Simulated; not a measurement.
## Electronic structure of CH$_{2}$BBrF (charge +1) in real space

The calculation's input:

```
crystal:
  periodic: [false, false, false]
  atoms:
    - symbol: C
      position_ang: [-1.634820, -0.101474, -0.490457]
    - symbol: B
      position_ang: [-1.550724, 1.083258, -1.417689]
    - symbol: Br
      position_ang: [0.266389, 0.721632, -0.654408]
    - symbol: F
      position_ang: [-1.990256, 1.946760, -2.224050]
    - symbol: H
      position_ang: [-1.976347, 0.010646, 0.548349]
    - symbol: H
      position_ang: [-1.605151, -1.130465, -0.875981]
basis:
  gaussian:
    orbitals: def2-TZVPD
total_charge: 1
hamiltonian:
  xc: pbe0
output: {forces: true, orbitals: {seedname: orbitals}}
```

Command:

```sh
dft run input.yaml --threads 1 --pin off --max-ram 2610MiB --events-out events.jsonl --progress --plain --runs-dir runs
```

Geometry: PBE0-D3(BJ)/def2-SVP.

These are results of isolated molecule in a Gaussian basis; Kohn-Sham density functional theory, functional PBE0, not measurements.

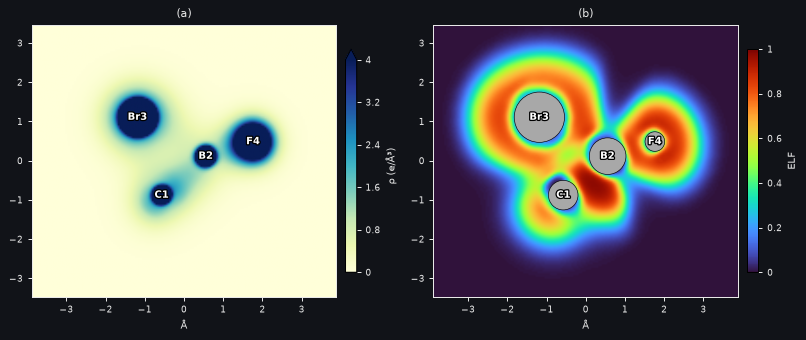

Figure 1. (a) electron density; (b) ELF on the plane of atoms C1, Br3 and B2. Grey discs cover the atomic cores in the ELF map.

Interpret the plot.

Answer.
- Atoms in the plane: C, B, Br and F.
- B–F (1.26 Å): ρ is about 2.6 e/Å³ halfway; the ELF peaks at about 0.85 between the atoms (a short, strongly polar bond).
- C–B (1.51 Å): the density is about 1.6 e/Å³ at the midpoint; the ELF peaks at about 0.95 between the atoms; a covalent bond.
- B–Br (2.00 Å): ρ at the midpoint is about 0.91 e/Å³, with its minimum of 0.76 e/Å³ about 0.7 Å from B; the ELF peaks at about 0.75 between the atoms.
- C–Br (2.08 Å): ρ at the midpoint is about 0.81 e/Å³; the ELF peaks at about 0.70 between the atoms.
- The ELF also peaks beside F4 and Br3, away from the bonds: lone-pair regions.

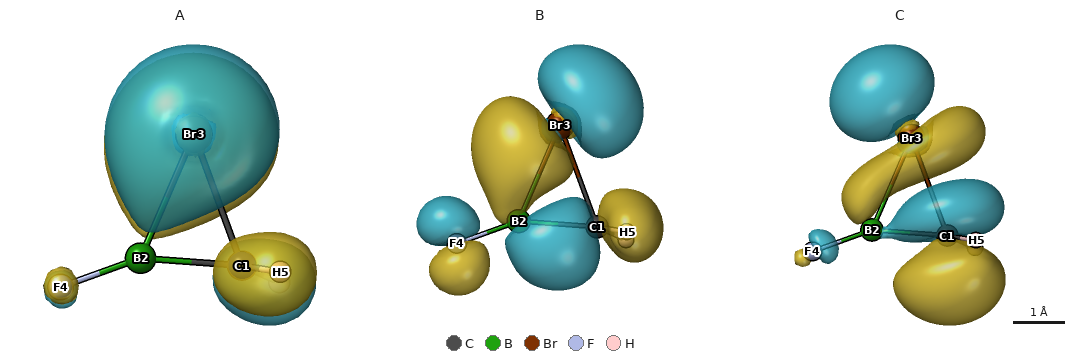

Figure 2. Three frontier orbitals at ±0.1 Å⁻³ᐟ² (yellow and cyan are the two phases), in no order.

Which picture is the HOMO−1, the HOMO and the LUMO?

Answer. B is the HOMO−1 (−15.93 eV). Its weight (Hirshfeld) is mainly on Br3 (about 50 %), C1 (about 20 %), B2 (about 15 %) and F4 (about 10 %). A is the HOMO (−15.46 eV). Its weight (Hirshfeld) is mainly on Br3 (about 80 %) and C1 (about 5 %); largely a lone pair of Br3. C is the LUMO (−8.04 eV). It lies mainly on Br3 (about 40 %), C1 (about 40 %) and B2 (about 10 %).

What is the HOMO–LUMO gap?

Answer. 7.42 eV between the orbital energies.

Timing: the run behind this (6 atoms in its input) took 18 s of wall time on one thread of AMD EPYC (Zen 3). The host was shared with other jobs. The program was a development build.
